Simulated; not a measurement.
BH4ClO2: geometry relaxation

System: BH4ClO2.
Method: RKS PBE0-D4/6-31G*.

The input holds or restrains some coordinates. It belongs to a series of runs on one base structure; here: pulled along the bonds that form and break, towards end B. Figures and captions count atoms from 1; the log counts them from 0 in places.

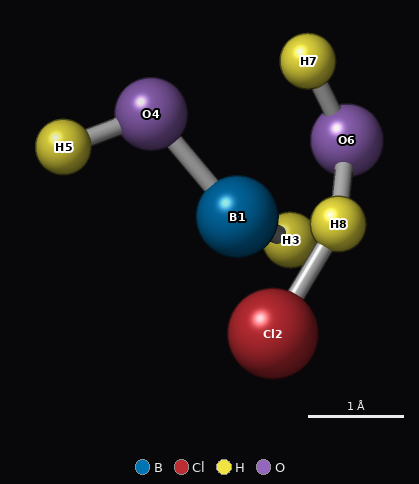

The structure as given in the input (ball-and-stick view, seen at a tilt; atoms are numbered from 1 in the order of the input).

### Input
```yaml
crystal:
  periodic: [false, false, false]
  atoms:
    - { symbol: B, position_ang: [0.0, 0.0, 0.0] }
    - { symbol: Cl, position_ang: [0.0, 0.0, 2.21] }
    - { symbol: H, position_ang: [1.0305, 0.0, -0.595] }
    - { symbol: O, position_ang: [-1.2211, 0.0, -0.705] }
    - { symbol: H, position_ang: [-1.7308, -0.8467, -0.4965] }
    - { symbol: O, position_ang: [-0.2139, 1.6086, 0.5392] }
    - { symbol: H, position_ang: [-1.1525, 1.9139, 0.3252] }
    - { symbol: H, position_ang: [-0.1586, 1.1932, 1.6085] }
basis:
  gaussian: { orbitals: "6-31G*" }
hamiltonian:
  xc: pbe0
  dispersion: d4
relax:
  f_tol: 0.15
  max_steps: 25
  restrain:
    - { distance: [0, 5], at: 1.41, k: 30.0 }
    - { distance: [7, 1], at: 1.37, k: 30.0 }
    - { distance: [0, 1], at: 3.06, k: 30.0 }
    - { distance: [7, 5], at: 2.21, k: 30.0 }
```

Run on 1 thread of Arm Neoverse V1, 24 GiB of memory available, shared host.

Launch command:
```bash
dft run input.yaml --threads 1 --pin off --max-ram 2048MiB --backend cpu --events-out ev --progress --plain --runs-dir out
```

### Output
```
The last accepted step is kept in [file] (removed where the run ends without a failure and the disk answers)
Engine: dft, aarch64-unknown-linux-gnu
Functional definition: PBE0
  parameter a = 0.25
  parameter kappa = 0.804
  parameter beta = 0.06672455060314922
  exchange = (1 - a)*pbe_x(kappa = kappa, mu = beta*pi^2/3) + a*exact_x
  correlation = pbe_c(beta = beta)
764 factors; integrals over basis functions are off by at most 6.1e-4 eV
mean field evaluation 1: about -17342.0531 eV, gradient 5.6e1 eV
mean field evaluation 2: about -17333.1094 eV, gradient 9.0e1 eV
mean field evaluation 4: about -17347.5049 eV, gradient 2.1e0 eV
mean field evaluation 8: about -17347.5336 eV, gradient 3.7e-2 eV
mean field -17347.53358052 eV, -637.5101005037 hartree, gradient 1.7e-5 eV, S^2 0.000000; 0 other end points of the search recorded, 0 dependent functions left out
the calculation of the forces begins
reference -17347.53359855 eV, -637.5101011659 hartree; 21, 21 occupied and 51, 51 virtual orbitals, 764 factors
relax step   1: F+E_penalty+E_count = -17347.64074660 eV  Δ(F+E_penalty+E_count) = +0.000e0 eV  max|allowed force component| = 5.850e0 eV/Å  E_restraint = 29.09858827 eV  max|allowed force component, restraints' pulls added| = 3.428e1 eV/Å  Δτ_max = 0.0000 Å  (25 SCF iters, accepted)
  distance B 0 - O 5 = 1.7100 Å
  distance H 7 - Cl 1 = 1.3456 Å
  distance B 0 - Cl 1 = 2.2100 Å
  distance H 7 - O 5 = 1.1485 Å
these checks for a lower state are left out or cut short: starts, cluster_reference, orbital_swaps, neighbouring_geometries, increment
764 factors; integrals over basis functions are off by at most 7.2e-4 eV
mean field evaluation 16: about -17347.3516 eV, gradient 1.5e1 eV
mean field -17348.48390863 eV, -637.5450244173 hartree, gradient 8.8e-5 eV, S^2 0.000000; 0 other end points of the search recorded, 0 dependent functions left out
[... from here on the field's lines of each further geometry are left out, up to the last ...]
relax step   2: F+E_penalty+E_count = -17348.58797277 eV  Δ(F+E_penalty+E_count) = -9.472e-1 eV  max|allowed force component| = 5.609e0 eV/Å  E_restraint = 13.66567575 eV  max|allowed force component, restraints' pulls added| = 2.338e1 eV/Å  Δτ_max = 0.1974 Å  (30 SCF iters, accepted)
relax step   3: F+E_penalty+E_count = -17349.52346391 eV  Δ(F+E_penalty+E_count) = -9.355e-1 eV  max|allowed force component| = 4.630e0 eV/Å  E_restraint = 3.29611412 eV  max|allowed force component, restraints' pulls added| = 1.147e1 eV/Å  Δτ_max = 0.1947 Å  (33 SCF iters, accepted)
relax step   4: F+E_penalty+E_count = -17350.12890602 eV  Δ(F+E_penalty+E_count) = -6.054e-1 eV  max|allowed force component| = 1.247e0 eV/Å  E_restraint = 0.14878186 eV  max|allowed force component, restraints' pulls added| = 2.665e0 eV/Å  Δτ_max = 0.1944 Å  (29 SCF iters, accepted)
relax step   5: F+E_penalty+E_count = -17350.27927078 eV  Δ(F+E_penalty+E_count) = -1.504e-1 eV  max|allowed force component| = 3.702e0 eV/Å  E_restraint = 0.02924406 eV  max|allowed force component, restraints' pulls added| = 3.702e0 eV/Å  Δτ_max = 0.1984 Å  (28 SCF iters, accepted)
relax step   6: F+E_penalty+E_count = -17350.47069444 eV  Δ(F+E_penalty+E_count) = -1.914e-1 eV  max|allowed force component| = 1.539e0 eV/Å  E_restraint = 0.02297052 eV  max|allowed force component, restraints' pulls added| = 1.341e0 eV/Å  Δτ_max = 0.1923 Å  (28 SCF iters, accepted)
relax step   7: F+E_penalty+E_count = -17350.54166379 eV  Δ(F+E_penalty+E_count) = -7.097e-2 eV  max|allowed force component| = 1.398e0 eV/Å  E_restraint = 0.01296038 eV  max|allowed force component, restraints' pulls added| = 8.563e-1 eV/Å  Δτ_max = 0.0982 Å  (28 SCF iters, accepted)
relax step   8: F+E_penalty+E_count = -17350.59988388 eV  Δ(F+E_penalty+E_count) = -5.822e-2 eV  max|allowed force component| = 1.053e0 eV/Å  E_restraint = 0.02780729 eV  max|allowed force component, restraints' pulls added| = 4.453e-1 eV/Å  Δτ_max = 0.1561 Å  (29 SCF iters, accepted)
relax step   9: F+E_penalty+E_count = -17350.61060715 eV  Δ(F+E_penalty+E_count) = -1.072e-2 eV  max|allowed force component| = 9.560e-1 eV/Å  E_restraint = 0.03387411 eV  max|allowed force component, restraints' pulls added| = 2.918e-1 eV/Å  Δτ_max = 0.0678 Å  (28 SCF iters, accepted)
relax step  10: F+E_penalty+E_count = -17350.60920264 eV  Δ(F+E_penalty+E_count) = +1.405e-3 eV  max|allowed force component| = 1.103e0 eV/Å  E_restraint = 0.02749433 eV  max|allowed force component, restraints' pulls added| = 1.980e-1 eV/Å  Δτ_max = 0.0607 Å  (28 SCF iters, accepted)
relax step  11: F+E_penalty+E_count = -17350.60821325 eV  Δ(F+E_penalty+E_count) = +9.894e-4 eV  max|allowed force component| = 1.113e0 eV/Å  E_restraint = 0.02628144 eV  max|allowed force component, restraints' pulls added| = 2.792e-1 eV/Å  Δτ_max = 0.0596 Å  (28 SCF iters, accepted)
the calculation of the forces begins
reference -17350.51935028 eV, -637.6198255185 hartree; 21, 21 occupied and 51, 51 virtual orbitals, 764 factors
relax step  12: F+E_penalty+E_count = -17350.61580400 eV  Δ(F+E_penalty+E_count) = -7.591e-3 eV  max|allowed force component| = 9.980e-1 eV/Å  E_restraint = 0.03266792 eV  max|allowed force component, restraints' pulls added| = 5.899e-2 eV/Å  Δτ_max = 0.0296 Å  (29 SCF iters, accepted)
  distance B 0 - O 5 = 1.3867 Å
  distance H 7 - Cl 1 = 1.3308 Å
  distance B 0 - Cl 1 = 3.0687 Å
  distance H 7 - O 5 = 2.2051 Å
764 factors; integrals over basis functions are off by at most 7.4e-4 eV
mean field evaluation 96: about -17340.9630 eV, gradient 7.5e1 eV
```

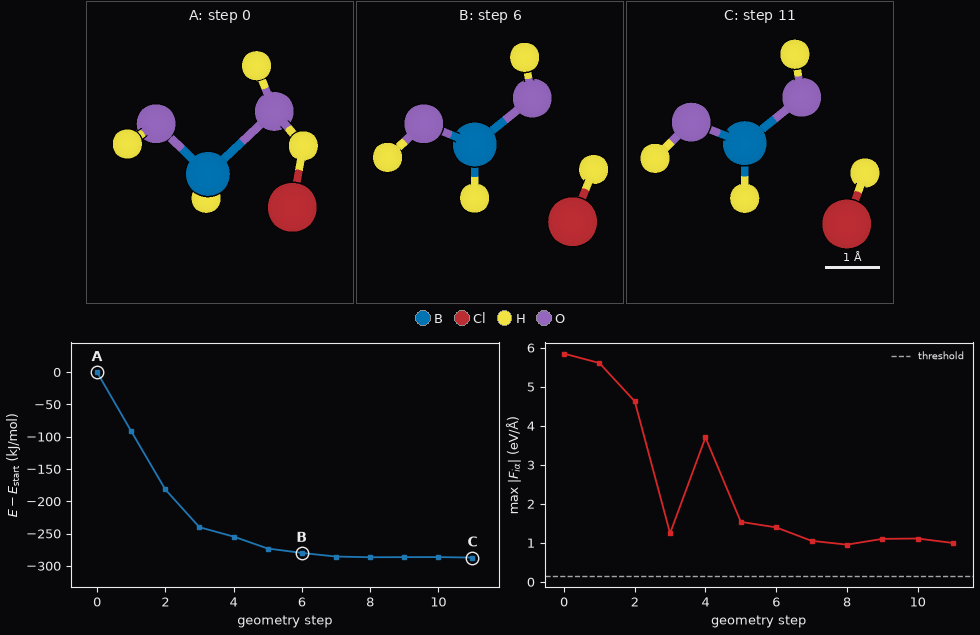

Frames of the restrained relaxation (ball-and-stick view, seen at a tilt) above the curves, on which the letters mark them (the first geometry is step 0 here and step 1 in the log).

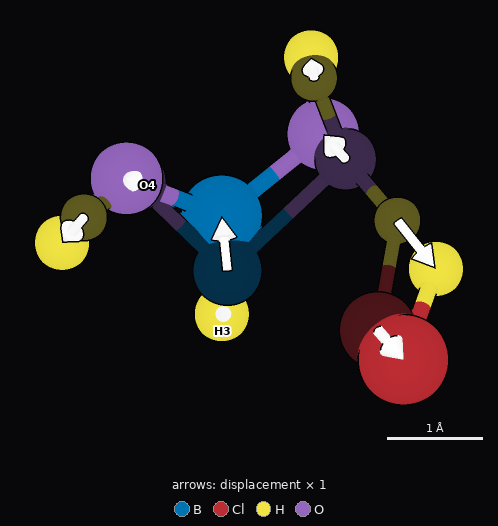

Start (faint) and end (solid) with the displacements as white arrows, at true length (ball-and-stick view, seen at a tilt). The two geometries are laid on each other by the best rigid fit. Over 11 geometry steps the energy falls by 287.0 kJ/mol. The largest force component goes from 5.8 to 1 eV/Å. The atom that moves furthest after the best rigid fit is H8 (0.66 Å). Largest moves by element: H 0.66 Å, B 0.60 Å, Cl 0.51 Å, O 0.47 Å. Among the contacts that change: O6–H8 1.148 → 2.205 Å, B1–O6 1.710 → 1.387 Å, B1–O4 1.410 → 1.358 Å, O4–H5 1.010 → 0.964 Å. Bonds break: O6–H8 (1.15 → 2.21 Å). Among the angles that change: O4–B1–O6 92.8° → 118.5°, H3–B1–O6 105.4° → 117.6°, H3–B1–O4 120.0° → 123.9°. (Atoms are counted from 1 in the order of the input.)

```
mean field -17350.51933166 eV, -637.6198248342 hartree, gradient 1.3e-5 eV, S^2 0.000000; 1 other end points of the search recorded, 0 dependent functions left out
the calculation of the forces begins
reference -17350.51935028 eV, -637.6198255185 hartree; 21, 21 occupied and 51, 51 virtual orbitals, 764 factors
Total energy: -17350.61582263 eV, -637.6233708117 hartree
Atom 0 at    -0.256434     0.425930    -0.292654 Å, force     0.050193     0.663112    -0.079006 eV/Å
Atom 1 at    -0.000993    -0.144706     2.711731 Å, force     0.191974     0.998012    -0.255913 eV/Å
Atom 2 at     0.779700    -0.169925    -0.342658 Å, force    -0.014302     0.009654    -0.009204 eV/Å
Atom 3 at    -1.457874    -0.117087    -0.618393 Å, force    -0.015273     0.032404     0.005675 eV/Å
Atom 4 at    -1.385122    -1.053600    -0.833004 Å, force     0.008575     0.003618    -0.001940 eV/Å
Atom 5 at    -0.211975     1.760973     0.079618 Å, force    -0.010869    -0.720872    -0.052611 eV/Å
Atom 6 at    -1.104922     2.134925     0.060265 Å, force    -0.015620     0.010201    -0.003261 eV/Å
Atom 7 at     0.191221     1.032491     2.121495 Å, force    -0.194678    -0.996130     0.396260 eV/Å
Dipole moment:    -0.209894    -0.001231    -0.294845 e Å
```

### Trajectory as extended XYZ (Å, eV, eV/Å), 12 frames, from step=1 to step=12
```
8
Properties=species:S:1:pos:R:3:forces:R:3 step=1 energy=-17347.64075
B     0.0000    0.0000    0.0000   -2.0692   4.8954  -0.3315
Cl    0.0000    0.0000    2.2100    0.8266  -5.8498   2.4634
H     1.0305    0.0000   -0.5950    0.4443  -1.0150   0.7270
O    -1.2211    0.0000   -0.7050   -0.5600  -3.8476   1.4394
H    -1.7308   -0.8467   -0.4965    0.7307   1.4734  -0.8250
O    -0.2139    1.6086    0.5392   -0.4640   1.6945  -1.7904
H    -1.1525    1.9139    0.3252    1.6695  -0.8260   0.1124
H    -0.1586    1.1932    1.6085   -0.5779   3.4751  -1.7952
8
Properties=species:S:1:pos:R:3:forces:R:3 step=2 energy=-17348.58797
B    -0.0166    0.1038   -0.1254   -2.5179   5.6093  -0.4810
Cl    0.0069   -0.0452    2.4020    0.0996  -1.0525   0.5891
H     1.0445   -0.0112   -0.6018    0.7265  -1.0832   0.5255
O    -1.2493   -0.0230   -0.7236   -0.4291  -2.7536   0.8573
H    -1.7268   -0.8491   -0.4973    0.3382   0.3748  -0.6617
O    -0.2082    1.6237    0.3802    0.7883  -0.7334   0.3249
H    -1.1505    1.9124    0.3096    0.8386  -0.7431  -0.3553
H    -0.1466    1.1575    1.7427    0.1557   0.3818  -0.7988
8
Properties=species:S:1:pos:R:3:forces:R:3 step=3 energy=-17349.52346
B    -0.0493    0.2401   -0.2604   -0.8327   4.6298  -0.3453
Cl    0.0093   -0.0727    2.5509   -0.1588   0.5911   0.0616
H     1.0541   -0.0290   -0.5938    0.1335  -0.8495   0.4663
O    -1.2707   -0.0471   -0.7297   -1.3365  -1.7405  -0.0531
H    -1.7220   -0.8601   -0.5007    0.1806  -0.5652  -0.3639
O    -0.1876    1.6260    0.1949    0.2486  -0.3574   0.6928
H    -1.1458    1.8999    0.2994    1.4044  -0.8163  -0.6393
H    -0.1345    1.1120    1.9258    0.3609  -0.8920   0.1810
8
Properties=species:S:1:pos:R:3:forces:R:3 step=4 energy=-17350.12891
B    -0.0689    0.3903   -0.3823   -1.2469  -0.0128  -0.6508
Cl    0.0119   -0.1130    2.6307   -0.1571   0.7093  -0.0399
H     1.0467   -0.0550   -0.5634   -0.6366  -0.1563   0.1146
O    -1.3334   -0.0791   -0.7347    0.5151   0.2668   0.2643
H    -1.7134   -0.9238   -0.5075    0.4967  -0.6362  -0.1188
O    -0.1696    1.6744    0.0582    0.8718   0.7117   0.6769
H    -1.0908    1.8807    0.2686   -0.1221  -0.0302  -0.4863
H    -0.1287    1.0945    2.1169    0.2790  -0.8523   0.2400
8
Properties=species:S:1:pos:R:3:forces:R:3 step=5 energy=-17350.27927
B    -0.1520    0.4203   -0.3986    2.4585   2.1223   1.0620
Cl   -0.0330   -0.1881    2.6252   -0.0123   1.2008  -0.1284
H     0.9108   -0.1103   -0.5386   -0.0138  -0.0342   0.0450
O    -1.3228   -0.0723   -0.6555   -3.7015  -2.5064  -0.2803
H    -1.5608   -1.0270   -0.5488    0.8634   1.2480  -0.4556
O    -0.1632    1.7446    0.0768   -0.2794  -0.5772  -0.3524
H    -1.1040    2.0224    0.1304    0.6302  -0.1526  -0.1001
H    -0.0214    1.0794    2.1956    0.0550  -1.3007   0.2098
8
Properties=species:S:1:pos:R:3:forces:R:3 step=6 energy=-17350.47069
B    -0.1751    0.4498   -0.3169    0.0787   0.9863  -0.2000
Cl   -0.0835   -0.2267    2.6865    0.2826   1.5393  -0.5486
H     0.8919   -0.0738   -0.4526   -0.0570  -0.0828   0.1821
O    -1.3773   -0.1040   -0.5981   -0.5976   0.2701   0.1978
H    -1.5127   -1.0540   -0.6078    0.5005  -0.1080  -0.1315
O    -0.1928    1.8040    0.0436    0.2457  -1.2309  -0.1938
H    -1.1150    2.0904    0.0272   -0.1644   0.1339   0.0622
H     0.1181    0.9833    2.1046   -0.2884  -1.5079   0.6319
8
Properties=species:S:1:pos:R:3:forces:R:3 step=7 energy=-17350.54166
B    -0.1885    0.4380   -0.3379   -0.1344   0.6528   0.1556
Cl   -0.0591   -0.1786    2.6688    0.2133   1.3738  -0.3594
H     0.8670   -0.1124   -0.4426   -0.0448  -0.0604  -0.0365
O    -1.4080   -0.1108   -0.5815   -0.2646   0.0578   0.0426
H    -1.4865   -1.0655   -0.7018    0.4198   0.2011  -0.0513
O    -0.1789    1.7740    0.0624   -0.0803  -0.8674  -0.2109
H    -1.0995    2.0809    0.0947    0.0875   0.0400  -0.0134
H     0.1071    1.0435    2.1242   -0.1965  -1.3977   0.4733
8
Properties=species:S:1:pos:R:3:forces:R:3 step=8 energy=-17350.59988
B    -0.2442    0.4341   -0.3025    0.0799   0.7697  -0.0916
Cl   -0.0016   -0.1507    2.7014    0.1376   1.0533  -0.2828
H     0.7691   -0.1957   -0.3850    0.0983   0.1674   0.0481
O    -1.4485   -0.1083   -0.6022   -0.1517  -0.4453  -0.0725
H    -1.3623   -1.0568   -0.7959   -0.0878   0.4045   0.0579
O    -0.1953    1.7757    0.0634   -0.0753  -0.8624   0.0085
H    -1.0977    2.1334    0.0954    0.1201  -0.0367  -0.0754
H     0.1341    1.0373    2.1117   -0.1211  -1.0505   0.4079
8
Properties=species:S:1:pos:R:3:forces:R:3 step=9 energy=-17350.61061
B    -0.2673    0.4288   -0.2947    0.2373   0.9406   0.0808
Cl   -0.0048   -0.1601    2.7066    0.1969   0.9560  -0.2428
H     0.7751   -0.1587   -0.3341   -0.0684  -0.0490  -0.0270
O    -1.4671   -0.1096   -0.6219    0.0519  -0.2678  -0.0402
H    -1.3627   -1.0540   -0.8011   -0.1405   0.1186  -0.0388
O    -0.2156    1.7641    0.0859    0.0549  -0.8266  -0.1707
H    -1.1011    2.1465    0.0325   -0.1245   0.0777   0.0506
H     0.1970    1.0120    2.1130   -0.2077  -0.9495   0.3881
8
Properties=species:S:1:pos:R:3:forces:R:3 step=10 energy=-17350.60920
B    -0.2507    0.4248   -0.2972    0.0182   0.7167  -0.0964
Cl    0.0146   -0.1562    2.7038    0.1399   1.0990  -0.2802
H     0.7850   -0.1699   -0.3626   -0.0280  -0.0093   0.0020
O    -1.4597   -0.1117   -0.6117    0.0730  -0.0657   0.0244
H    -1.3872   -1.0527   -0.8133   -0.0256   0.0698  -0.0075
O    -0.2007    1.7606    0.0746   -0.0395  -0.7274  -0.0408
H    -1.0951    2.1319    0.0617   -0.0064   0.0203  -0.0095
H     0.1474    1.0421    2.1309   -0.1317  -1.1034   0.4081
8
Properties=species:S:1:pos:R:3:forces:R:3 step=11 energy=-17350.60821
B    -0.2501    0.4257   -0.2990   -0.0058   0.7256  -0.0366
Cl   -0.0301   -0.1394    2.7099    0.2621   1.1094  -0.3107
H     0.7849   -0.1690   -0.3660    0.0107   0.0154  -0.0009
O    -1.4552   -0.1164   -0.6097   -0.0199  -0.0664  -0.0265
H    -1.3823   -1.0536   -0.8253   -0.0114   0.0453  -0.0001
O    -0.2107    1.7594    0.0808   -0.0316  -0.6922  -0.0707
H    -1.1091    2.1250    0.0737    0.0626  -0.0240  -0.0017
H     0.2061    1.0374    2.1220   -0.2668  -1.1132   0.4471
8
Properties=species:S:1:pos:R:3:forces:R:3 step=12 energy=-17350.61580
B    -0.2564    0.4259   -0.2927    0.0502   0.6631  -0.0790
Cl   -0.0010   -0.1447    2.7117    0.1920   0.9980  -0.2559
H     0.7797   -0.1699   -0.3427   -0.0143   0.0097  -0.0092
O    -1.4579   -0.1171   -0.6184   -0.0153   0.0324   0.0057
H    -1.3851   -1.0536   -0.8330    0.0086   0.0036  -0.0019
O    -0.2120    1.7610    0.0796   -0.0109  -0.7209  -0.0526
H    -1.1049    2.1349    0.0603   -0.0156   0.0102  -0.0033
H     0.1912    1.0325    2.1215   -0.1947  -0.9961   0.3963
```

### Key numbers

- outcome: converged under the restraints of the input
- total energy: −17350.6158 eV
- mean-field energy: −17350.5194 eV
- largest force (length of the vector) at the end, held atoms and coordinates included: 1.090 eV/Å
- wall time: 38 s
- peak memory: 0.14 GiB
